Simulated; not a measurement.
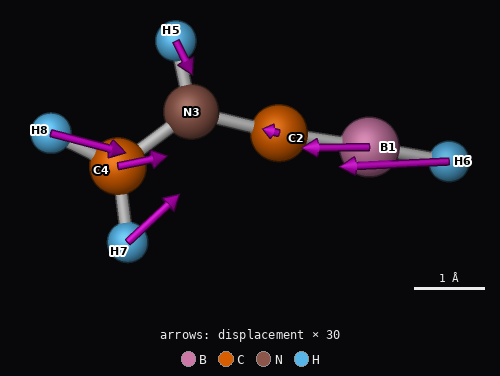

A relaxation of C₂H₄BN. The starting structure is drawn; purple arrows show the displacements, magnified 30 times. The two geometries are superimposed by the best rigid fit.

The picture is a ball-and-stick view, seen at a tilt.



These are results of RKS PBE0-D4/def2-TZVP, not measurements. Set-up: force threshold 0.005 eV/Å; at most 200 steps.

Atoms of which element are displaced furthest, and by how much?

Hydrogen: up to 0.054 Å, against 0.034 Å for boron.

What happened in the run?

The atom that moves furthest after the best rigid fit is H6 (0.054 Å). By element the largest moves are H 0.054 Å, B 0.034 Å, C 0.025 Å, N 0.001 Å. Near-neighbour distances that change, for instance: B1–C2 1.349 → 1.324 Å, N3–C4 1.331 → 1.307 Å, B1–H6 1.193 → 1.173 Å, C4–H7 1.097 → 1.079 Å. Over 4 geometry steps the energy falls by 0.060 eV. The largest force component goes from 0.92 to 0.0031 eV/Å.

Time and hardware: the PBE0-D4/def2-TZVP run behind this (8 atoms in its input) took 15 s on 2 threads of Intel Xeon Platinum 8175M. Launch command: `dft run in.yaml --threads 2 --pin off --events-out ev --progress --plain --max-ram 4352MiB`. The host was shared with other jobs. The program was a development build.
